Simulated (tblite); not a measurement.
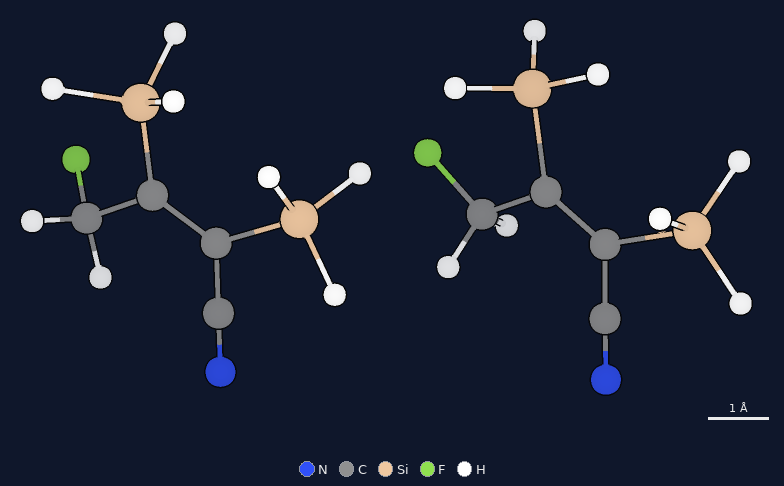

Two geometries of C₄H₈FNSi₂, drawn at one scale. One is the start of a relaxation, the other its converged end. A ball-and-stick model, seen at a tilt.

Computed with GFN2-xTB geometry optimisation, gas phase in tblite. 

Which of the two is the end point?

Answer. The right one is the relaxed one. The largest move after the best rigid fit is that of an H atom, 1.10 Å. By element the largest moves are H 1.10 Å, F 1.00 Å, N 0.43 Å, Si 0.33 Å, C 0.29 Å. Near-neighbour distances that change, for instance: Si–Si 3.296 → 3.640 Å, C–Si 1.814 → 1.900 Å, H–Si 1.500 → 1.461 Å, C–N 1.183 → 1.149 Å. Bond angles that change, for instance: C–Si–H 116.5° → 108.2°, C–C–H 104.3° → 112.0°, C–C–Si 120.2° → 113.9°. Among other motions, groups turn about C–C by about 60°, C–Si by about 35°, C–Si by about 30°. After 197 geometry steps the energy has fallen by 0.634 eV.

Cost: the GFN2-xTB geometry optimisation behind this (16 atoms in its input) needed 2.5 s on one thread of Arm Neoverse N1, with a peak memory of 0.18 GiB. The host was shared with other jobs, which can slow a run.
